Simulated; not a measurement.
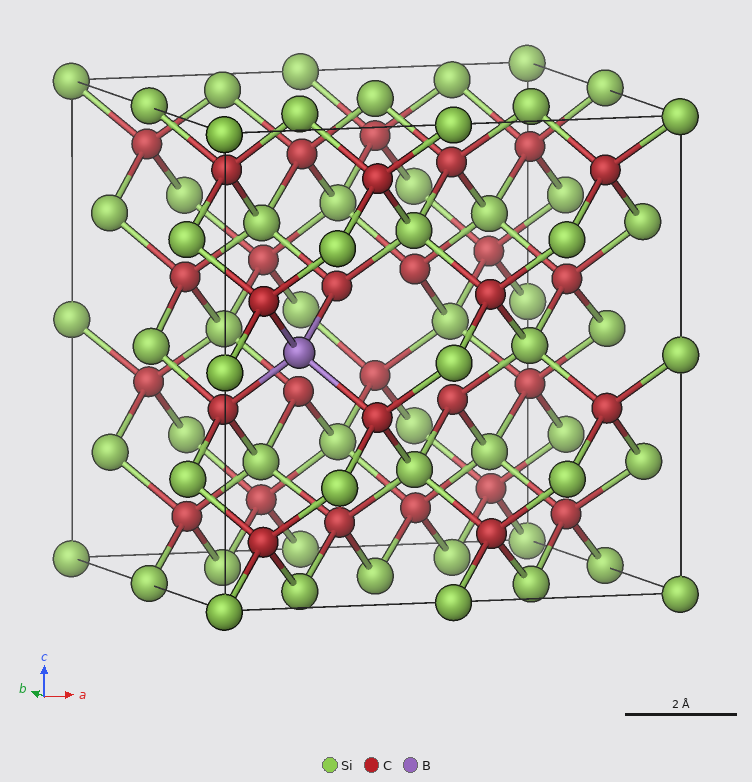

*The starting structure (ball-and-stick view of the cell of the calculation, seen slightly off an axis). An atom can appear more than once, as a periodic image.*

**Geometry relaxation of Si$_{30}$C$_{32}$B (charge −1) (part 1 of 2)**

The run: geometry relaxation of Si$_{30}$C$_{32}$B (defect cell, 63 atoms in the cell, total charge −1). Method and program: DFT, PBEsol, PAW, plane waves.

Input:
```yaml
crystal:
  lattice:
    - [8.713706, 0.000000, 0.000000]
    - [0.000000, 8.713706, 0.000000]
    - [0.000000, 0.000000, 8.713706]
  atoms:
    - { symbol: Si, position: [0.997579, 0.997928, 0.997533] }
    - { symbol: Si, position: [0.999257, 0.999637, 0.498288] }
    - { symbol: Si, position: [0.001115, 0.498838, 0.001727] }
    - { symbol: Si, position: [0.004293, 0.495954, 0.498302] }
    - { symbol: Si, position: [0.500377, 0.998070, 0.998698] }
    - { symbol: Si, position: [0.501302, 0.997108, 0.500160] }
    - { symbol: Si, position: [0.496603, 0.498161, 0.998515] }
    - { symbol: Si, position: [0.248861, 0.253108, 0.002958] }
    - { symbol: Si, position: [0.245531, 0.748289, 0.997886] }
    - { symbol: Si, position: [0.249094, 0.749482, 0.497401] }
    - { symbol: Si, position: [0.755222, 0.249931, 0.999882] }
    - { symbol: Si, position: [0.751318, 0.247842, 0.499720] }
    - { symbol: Si, position: [0.749401, 0.749348, 0.000086] }
    - { symbol: Si, position: [0.747232, 0.754674, 0.494024] }
    - { symbol: Si, position: [0.250506, 0.997824, 0.247845] }
    - { symbol: Si, position: [0.248274, 0.004947, 0.748536] }
    - { symbol: Si, position: [0.246369, 0.499950, 0.247102] }
    - { symbol: Si, position: [0.247977, 0.499839, 0.747164] }
    - { symbol: Si, position: [0.750083, 0.998307, 0.247770] }
    - { symbol: Si, position: [0.750027, 0.001101, 0.748845] }
    - { symbol: Si, position: [0.748340, 0.501558, 0.249132] }
    - { symbol: Si, position: [0.747936, 0.501231, 0.747723] }
    - { symbol: Si, position: [0.001063, 0.246716, 0.247986] }
    - { symbol: Si, position: [0.000950, 0.252754, 0.749129] }
    - { symbol: Si, position: [0.999070, 0.747988, 0.248576] }
    - { symbol: Si, position: [0.997760, 0.748219, 0.749731] }
    - { symbol: Si, position: [0.498468, 0.247496, 0.249489] }
    - { symbol: Si, position: [0.497091, 0.247329, 0.750218] }
    - { symbol: Si, position: [0.499417, 0.751896, 0.251325] }
    - { symbol: Si, position: [0.498460, 0.747552, 0.752115] }
    - { symbol: C, position: [0.125223, 0.124547, 0.125074] }
    - { symbol: C, position: [0.127399, 0.126866, 0.629209] }
    - { symbol: C, position: [0.127292, 0.629326, 0.122928] }
    - { symbol: C, position: [0.121834, 0.624153, 0.625126] }
    - { symbol: C, position: [0.627533, 0.128756, 0.123956] }
    - { symbol: C, position: [0.623358, 0.123452, 0.625653] }
    - { symbol: C, position: [0.627342, 0.624320, 0.122544] }
    - { symbol: C, position: [0.626076, 0.625415, 0.622350] }
    - { symbol: C, position: [0.376290, 0.372677, 0.129589] }
    - { symbol: C, position: [0.372261, 0.379164, 0.623847] }
    - { symbol: C, position: [0.372334, 0.872975, 0.121122] }
    - { symbol: C, position: [0.377445, 0.874415, 0.623014] }
    - { symbol: C, position: [0.876267, 0.382581, 0.127274] }
    - { symbol: C, position: [0.874185, 0.371092, 0.621003] }
    - { symbol: C, position: [0.875547, 0.870509, 0.126201] }
    - { symbol: C, position: [0.872735, 0.876715, 0.622506] }
    - { symbol: C, position: [0.376110, 0.126370, 0.376484] }
    - { symbol: C, position: [0.377073, 0.127278, 0.876593] }
    - { symbol: C, position: [0.371495, 0.627394, 0.375568] }
    - { symbol: C, position: [0.377258, 0.621409, 0.873265] }
    - { symbol: C, position: [0.879932, 0.126787, 0.377151] }
    - { symbol: C, position: [0.875177, 0.122867, 0.876695] }
    - { symbol: C, position: [0.879618, 0.628214, 0.372581] }
    - { symbol: C, position: [0.877124, 0.621347, 0.869928] }
    - { symbol: C, position: [0.122913, 0.379692, 0.374773] }
    - { symbol: C, position: [0.128813, 0.373607, 0.876917] }
    - { symbol: C, position: [0.125053, 0.872306, 0.377549] }
    - { symbol: C, position: [0.120855, 0.871764, 0.875630] }
    - { symbol: C, position: [0.625984, 0.378184, 0.376990] }
    - { symbol: C, position: [0.623769, 0.378616, 0.874130] }
    - { symbol: C, position: [0.622263, 0.874349, 0.371803] }
    - { symbol: C, position: [0.623073, 0.876084, 0.873715] }
    - { symbol: B, position: [0.246598, 0.250445, 0.503381] }
  symmetry: { detect: false }
kpoints:
  mp_grid: { grid: [1, 1, 1], shift: [0.25, 0.25, 0.25] }
hamiltonian:
  xc: pbesol
total_charge: -1
scf:
  occupations: { method: fermi_dirac, width: 0.01 }
relax:
  f_tol: 0.03
  max_steps: 80
  escape_saddle: false
  adjacent_minimum: "off"
output:
  forces: true
  eigenvalues: true
  populations: true
  charged_corrections: { epsilon: 9.7 }
```

Run as:
```bash
dft run in.yaml --threads 4 --pin off --max-ram 42750MiB --runs-dir r --events-out ev --progress --plain --backend cuda --devices 0, --max-vram 37GiB
```

The program's output:
```
Pseudopotentials: kind: paw
Functional definition: PBEsol
  exchange = pbesol_x
  correlation = pbesol_c
Crystal: 63 atoms, lattice volume = 661.620 Å³
Basis set: ecut = 420 eV, 13037 PW (Γ), exchange–correlation on 120×120×120 points (8 copies of the dense FFT grid, shifted against one another)
Bands: 189, of which v1, the nominal top of the filled ones, is band 126 counted from 1 (125 counted from 0)
Symmetry: 1 space group operations
k-points: 1
Non-local potential: Si, projectors of the file, l = 0: 2, l = 1: 2, l = 2: 2
Non-local potential: C, projectors of the file, l = 0: 2, l = 1: 2, l = 2: 1
Non-local potential: B, projectors of the file, l = 0: 2, l = 1: 2, l = 2: 1
PAW form: soft (Blöchl's): semilocal exchange-correlation on the pseudo side does not see the compensation charge
PAW frozen core: Si, regenerated for the run's functional, and the local potential with it (the file was generated under x = pbe(κ = 0.804, μ = 0.2195149727645171), c = pbe(β = 0.06672455060314922))
PAW frozen core: C, regenerated for the run's functional, and the local potential with it (the file was generated under x = pbe(κ = 0.804, μ = 0.2195149727645171), c = pbe(β = 0.06672455060314922))
PAW frozen core: B, regenerated for the run's functional, and the local potential with it (the file was generated under x = pbe(κ = 0.804, μ = 0.2195149727645171), c = pbe(β = 0.06672455060314922))
PAW one-centre angular grid: Si, 110 points (default); XC on 64 Gauss nodes
PAW one-centre angular grid: C, 110 points (default); XC on 64 Gauss nodes
PAW one-centre angular grid: B, 110 points (default); XC on 64 Gauss nodes
Initial density: superposition of atomic densities (neutral atoms scaled as one to the charged cell's electrons: chi_scale 0, normalization atom), corrected by the library's trained network
Initial wavefunctions: pseudopotential atomic-orbital guess
Functional: x = pbesol(κ = 0.804, μ = 0.12345679012345678), c = pbesol(β = 0.046)
SCF iter   1: F=—  HF=-26686.649331 eV  |F-HF|=—  |Δ(HF+E_count)|=         —  Δρ=1.79e-2  dr2=4.53e0  ethr=1.77e-3  ⟨swp⟩=6.0  Hψ=861  notcnv=0  defer=28
preconditioner: auto → Resta (q_TF=auto, 2.323 Å⁻¹)  ε∞=4.9  [insulator: Δε(μ)=0.335 eV  Ē_g=11.607 eV  σ=0.010 eV  W_gap=1.00  n_scr=146 (ndim 8)  ℏωp=22.9 eV  f_vac=0.000  D(μ)=0.00/eV (n_scr^D=0)  ε∞_Penn≈4.9]
SCF iter   2: F=—  HF=-26686.436017 eV  |F-HF|=—  |Δ(HF+E_count)|=   2.13e-1  Δρ=2.24e-2  dr2=6.87e0  ethr=1.77e-3  ⟨swp⟩=2.0  Hψ=221  notcnv=0  defer=43
SCF iter   3: F=—  HF=-26686.107309 eV  |F-HF|=—  |Δ(HF+E_count)|=   3.29e-1  Δρ=1.24e-2  dr2=2.27e0  ethr=1.77e-3  ⟨swp⟩=2.0  Hψ=135  notcnv=0  defer=43
SCF iter   4: F=—  HF=-26685.962277 eV  |F-HF|=—  |Δ(HF+E_count)|=   1.45e-1  Δρ=5.97e-3  dr2=4.63e-1  ethr=8.99e-4  ⟨swp⟩=1.0  Hψ=134  notcnv=0  defer=55
SCF iter   5: F=—  HF=-26686.008932 eV  |F-HF|=—  |Δ(HF+E_count)|=   4.67e-2  Δρ=1.15e-2  dr2=1.72e0  ethr=1.84e-4  ⟨swp⟩=2.0  Hψ=135  notcnv=0  defer=55  recentre
SCF iter   6: F=—  HF=-26685.957072 eV  |F-HF|=—  |Δ(HF+E_count)|=   5.19e-2  Δρ=5.56e-3  dr2=4.65e-1  ethr=1.84e-4  ⟨swp⟩=2.0  Hψ=219  notcnv=0  defer=55
SCF iter   7: F=—  HF=-26685.955886 eV  |F-HF|=—  |Δ(HF+E_count)|=   1.19e-3  Δρ=6.39e-3  dr2=6.04e-1  ethr=1.84e-4  ⟨swp⟩=1.0  Hψ=134  notcnv=0  defer=55
SCF iter   8: F=—  HF=-26685.949251 eV  |F-HF|=—  |Δ(HF+E_count)|=   6.63e-3  Δρ=4.02e-3  dr2=2.33e-1  ethr=1.84e-4  ⟨swp⟩=1.0  Hψ=134  notcnv=0  defer=55
SCF iter   9: F=—  HF=-26685.963580 eV  |F-HF|=—  |Δ(HF+E_count)|=   1.43e-2  Δρ=9.16e-3  dr2=1.22e0  ethr=9.24e-5  ⟨swp⟩=1.0  Hψ=134  notcnv=0  defer=55  recentre
SCF iter  10: F=—  HF=-26685.943604 eV  |F-HF|=—  |Δ(HF+E_count)|=   2.00e-2  Δρ=1.21e-3  dr2=2.17e-2  ethr=9.24e-5  ⟨swp⟩=1.0  Hψ=134  notcnv=0  defer=55
SCF iter  11: F=—  HF=-26685.946733 eV  |F-HF|=—  |Δ(HF+E_count)|=   3.13e-3  Δρ=3.97e-4  dr2=2.25e-3  ethr=8.60e-6  ⟨swp⟩=1.0  Hψ=134  notcnv=0  defer=55
SCF iter  12: F=—  HF=-26685.946758 eV  |F-HF|=—  |Δ(HF+E_count)|=   2.54e-5  Δρ=6.05e-4  dr2=5.32e-3  ethr=8.94e-7  ⟨swp⟩=1.0  Hψ=134  notcnv=0  defer=55  recentre
SCF iter  13: F=—  HF=-26685.946714 eV  |F-HF|=—  |Δ(HF+E_count)|=   4.42e-5  Δρ=9.29e-5  dr2=1.25e-4  ethr=8.94e-7  ⟨swp⟩=1.0  Hψ=134  notcnv=0  defer=55
SCF iter  14: F=-26685.946698 eV  HF=-26685.946713 eV  |F-HF|=1.51e-5  |Δ(HF+E_count)|=   9.88e-7  Δρ=3.44e-5  dr2=1.73e-5  ethr=8.93e-9  ⟨swp⟩=13.0  Hψ=963  notcnv=0
SCF 1 converged in 14 iterations: F = -26685.946698 eV  dr2 = 1.73e-5
  greatest PAW one-centre occupation: 0.660 electrons in one spin orbital (limit 2), on the C atom at site 48 (counted from 0), in its partial waves of l = 0
relax step   1: F+E_penalty+E_count = -26685.94669796 eV  Δ(F+E_penalty+E_count) = +0.000e0 eV  max|allowed force component| = 2.993e0 eV/Å  Δτ_max = 0.0000 Å  (14 SCF iters, dr2 threshold 2.25e-5 eV, accepted)
Initial density: handed on by an earlier stage of this run
Initial wavefunctions: those handed on with the density
iter 1 solved again at ethr=8.06e-4 eV; its pass at ethr=3.10e-3 eV (dr2=2.03e0 eV) is discarded
SCF iter   1: F=—  HF=-26688.278320 eV  |F-HF|=—  |Δ(HF+E_count)|=         —  Δρ=1.42e-2  dr2=2.05e0  ethr=8.06e-4  ⟨swp⟩=1.0  Hψ=639  notcnv=0  defer=55
preconditioner: auto → Resta (q_TF=auto, 2.323 Å⁻¹)  ε∞=4.8  [insulator: Δε(μ)=0.194 eV  Ē_g=11.687 eV  σ=0.010 eV  W_gap=1.00  n_scr=146 (ndim 8)  ℏωp=22.9 eV  f_vac=0.000  D(μ)=0.02/eV (n_scr^D=0)  ε∞_Penn≈4.8]
SCF iter   2: F=—  HF=-26688.401385 eV  |F-HF|=—  |Δ(HF+E_count)|=   1.23e-1  Δρ=2.36e-2  dr2=8.05e0  ethr=8.06e-4  ⟨swp⟩=2.0  Hψ=228  notcnv=0  defer=55  recentre
SCF iter   3: F=—  HF=-26688.139805 eV  |F-HF|=—  |Δ(HF+E_count)|=   2.62e-1  Δρ=1.13e-2  dr2=1.49e0  ethr=8.06e-4  ⟨swp⟩=2.0  Hψ=133  notcnv=0  defer=55
relax step   2: F+E_penalty+E_count = -26688.00376098 eV  Δ(F+E_penalty+E_count) = -2.057e0 eV  max|allowed force component| = 1.811e0 eV/Å  Δτ_max = 0.1949 Å  (14 SCF iters, dr2 threshold 1.00e-4 eV, accepted)
preconditioner: auto → Resta (q_TF=auto, 2.323 Å⁻¹)  ε∞=4.8  [insulator: Δε(μ)=0.227 eV  Ē_g=11.713 eV  σ=0.010 eV  W_gap=1.00  n_scr=146 (ndim 8)  ℏωp=22.9 eV  f_vac=0.000  D(μ)=0.00/eV (n_scr^D=0)  ε∞_Penn≈4.8]
relax step   3: F+E_penalty+E_count = -26688.76754940 eV  Δ(F+E_penalty+E_count) = -7.638e-1 eV  max|allowed force component| = 7.289e-1 eV/Å  Δτ_max = 0.2000 Å  (13 SCF iters, dr2 threshold 1.00e-4 eV, accepted)
preconditioner: auto → Resta (q_TF=auto, 2.323 Å⁻¹)  ε∞=4.8  [insulator: Δε(μ)=0.161 eV  Ē_g=11.697 eV  σ=0.010 eV  W_gap=1.00  n_scr=146 (ndim 8)  ℏωp=22.9 eV  f_vac=0.000  D(μ)=0.13/eV (n_scr^D=0)  ε∞_Penn≈4.8]
relax step   4: F+E_penalty+E_count = -26688.86358787 eV  Δ(F+E_penalty+E_count) = -9.604e-2 eV  max|allowed force component| = 2.372e-1 eV/Å  Δτ_max = 0.0670 Å  (10 SCF iters, dr2 threshold 8.60e-5 eV, accepted)
preconditioner: auto → Resta (q_TF=auto, 2.323 Å⁻¹)  ε∞=4.8  [insulator: Δε(μ)=0.086 eV  Ē_g=11.695 eV  σ=0.010 eV  W_gap=0.97  n_scr=146 (ndim 8)  ℏωp=22.9 eV  f_vac=0.000  D(μ)=5.39/eV (n_scr^D=18)  ε∞_Penn≈4.8]
SCF iter   3: F=—  HF=-26688.873589 eV  |F-HF|=—  |Δ(HF+E_count)|=   4.64e-3  Δρ=2.02e-3  dr2=6.55e-2  ethr=6.54e-5  ⟨swp⟩=2.0  Hψ=132  notcnv=0  defer=58
SCF iter   4: F=—  HF=-26688.870461 eV  |F-HF|=—  |Δ(HF+E_count)|=   3.13e-3  Δρ=4.00e-4  dr2=8.72e-4  ethr=2.60e-5  ⟨swp⟩=1.0  Hψ=131  notcnv=0  defer=58
SCF iter   5: F=—  HF=-26688.871732 eV  |F-HF|=—  |Δ(HF+E_count)|=   1.27e-3  Δρ=3.66e-4  dr2=2.47e-3  ethr=3.46e-7  ⟨swp⟩=2.0  Hψ=193  notcnv=0  defer=58
SCF iter   6: F=—  HF=-26688.871685 eV  |F-HF|=—  |Δ(HF+E_count)|=   4.69e-5  Δρ=1.38e-4  dr2=3.60e-4  ethr=3.46e-7  ⟨swp⟩=1.0  Hψ=131  notcnv=0  defer=58
SCF iter   7: F=—  HF=-26688.871679 eV  |F-HF|=—  |Δ(HF+E_count)|=   6.23e-6  Δρ=8.72e-5  dr2=1.29e-4  ethr=1.43e-7  ⟨swp⟩=1.0  Hψ=131  notcnv=0  defer=58
SCF iter   8: F=-26688.871674 eV  HF=-26688.871677 eV  |F-HF|=2.45e-6  |Δ(HF+E_count)|=   2.28e-6  Δρ=1.33e-5  dr2=2.84e-6  ethr=2.36e-9  ⟨swp⟩=10.0  Hψ=977  notcnv=0
SCF 5 converged in 8 iterations: F = -26688.871674 eV  dr2 = 2.84e-6
  greatest PAW one-centre occupation: 0.672 electrons in one spin orbital (limit 2), on the C atom at site 39 (counted from 0), in its partial waves of l = 0
relax step   5: F+E_penalty+E_count = -26688.87167412 eV  Δ(F+E_penalty+E_count) = -8.086e-3 eV  max|allowed force component| = 8.683e-2 eV/Å  Δτ_max = 0.0133 Å  (8 SCF iters, dr2 threshold 5.96e-6 eV, accepted)
SCF iter   1: F=—  HF=-26688.876647 eV  |F-HF|=—  |Δ(HF+E_count)|=         —  Δρ=2.45e-3  dr2=9.38e-2  ethr=1.51e-4  ⟨swp⟩=2.0  Hψ=230  notcnv=0  defer=58
preconditioner: auto → Resta (q_TF=auto, 2.323 Å⁻¹)  ε∞=4.8  [insulator: Δε(μ)=0.075 eV  Ē_g=11.695 eV  σ=0.010 eV  W_gap=0.96  n_scr=146 (ndim 8)  ℏωp=22.9 eV  f_vac=0.000  D(μ)=8.78/eV (n_scr^D=32)  ε∞_Penn≈4.8]
SCF iter   2: F=—  HF=-26688.876216 eV  |F-HF|=—  |Δ(HF+E_count)|=   4.31e-4  Δρ=3.28e-3  dr2=1.53e-1  ethr=3.72e-5  ⟨swp⟩=1.0  Hψ=218  notcnv=0  defer=58
SCF iter   3: F=—  HF=-26688.873070 eV  |F-HF|=—  |Δ(HF+E_count)|=   3.15e-3  Δρ=4.18e-4  dr2=8.88e-4  ethr=3.72e-5  ⟨swp⟩=1.0  Hψ=131  notcnv=0  defer=58
SCF iter   4: F=—  HF=-26688.871883 eV  |F-HF|=—  |Δ(HF+E_count)|=   1.19e-3  Δρ=2.77e-4  dr2=3.77e-4  ethr=3.53e-7  ⟨swp⟩=2.0  Hψ=138  notcnv=0  defer=58
SCF iter   5: F=—  HF=-26688.873843 eV  |F-HF|=—  |Δ(HF+E_count)|=   1.96e-3  Δρ=1.62e-4  dr2=5.01e-4  ethr=1.50e-7  ⟨swp⟩=2.0  Hψ=226  notcnv=0  defer=58
SCF iter   6: F=—  HF=-26688.872776 eV  |F-HF|=—  |Δ(HF+E_count)|=   1.07e-3  Δρ=1.97e-4  dr2=6.93e-4  ethr=1.50e-7  ⟨swp⟩=1.0  Hψ=131  notcnv=0  defer=58
SCF iter   7: F=—  HF=-26688.873831 eV  |F-HF|=—  |Δ(HF+E_count)|=   1.06e-3  Δρ=1.55e-4  dr2=4.01e-4  ethr=1.50e-7  ⟨swp⟩=1.0  Hψ=131  notcnv=0  defer=58
SCF iter   8: F=—  HF=-26688.872909 eV  |F-HF|=—  |Δ(HF+E_count)|=   9.22e-4  Δρ=5.87e-5  dr2=5.81e-5  ethr=1.50e-7  ⟨swp⟩=1.0  Hψ=131  notcnv=0  defer=58
SCF iter   9: F=—  HF=-26688.873103 eV  |F-HF|=—  |Δ(HF+E_count)|=   1.94e-4  Δρ=1.94e-5  dr2=6.51e-6  ethr=2.31e-8  ⟨swp⟩=1.0  Hψ=131  notcnv=0  defer=58
SCF iter  10: F=-26688.873103 eV  HF=-26688.873103 eV  |F-HF|=2.77e-8  |Δ(HF+E_count)|=   1.21e-7  Δρ=1.49e-6  dr2=3.28e-8  ethr=3.97e-11  ⟨swp⟩=10.0  Hψ=967  notcnv=0
SCF 6 converged in 10 iterations: F = -26688.873103 eV  dr2 = 3.28e-8
  greatest PAW one-centre occupation: 0.673 electrons in one spin orbital (limit 2), on the C atom at site 39 (counted from 0), in its partial waves of l = 0
relax step   6: F+E_penalty+E_count = -26688.87310277 eV  Δ(F+E_penalty+E_count) = -1.429e-3 eV  max|allowed force component| = 1.859e-2 eV/Å  Δτ_max = 0.0082 Å  (10 SCF iters, accepted)
```

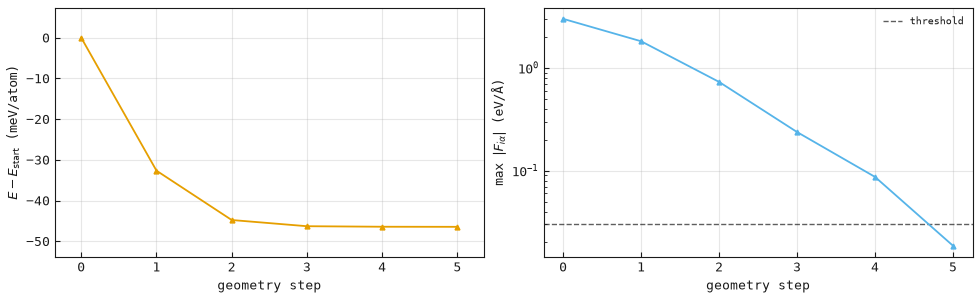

*Progress of the relaxation, step by step (the first geometry is step 0 here and step 1 in the log).*

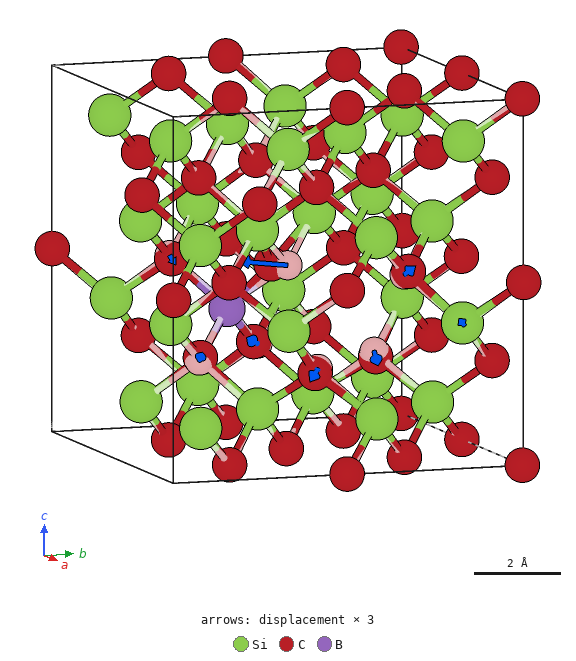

*Start (faint) and end (solid) with the displacements as blue arrows, magnified 3 times (ball-and-stick view of the cell of the calculation (origin shifted), seen slightly off an axis).*

C40 moves most: 0.42 Å. By element the largest moves are C 0.42 Å, Si 0.09 Å, B 0.08 Å. The lattice vectors keep their values. Among the contacts that change: C40–B63 1.887 → 1.614 Å, C55–B63 1.920 → 1.740 Å, C47–B63 1.914 → 1.738 Å, Si14–C38 1.906 → 1.804 Å. Among the angles that change: Si28–C40–B63 106.9° → 122.1°, Si18–C40–B63 108.7° → 122.2°, C40–Si28–C60 106.9° → 119.0°. After 5 geometry steps the energy has fallen by 46.5 meV per atom. Largest force component: 3 eV/Å at the start, 0.019 eV/Å at the end. (Atoms are counted from 1 in the order of the input.)

Time and hardware: the PBEsol relaxation behind this (63 atoms in its input) took 8.8 s of wall time on one NVIDIA H100 GPU, with 4 threads of AMD EPYC 7R13. The host was shared with other jobs. The program was a development build.
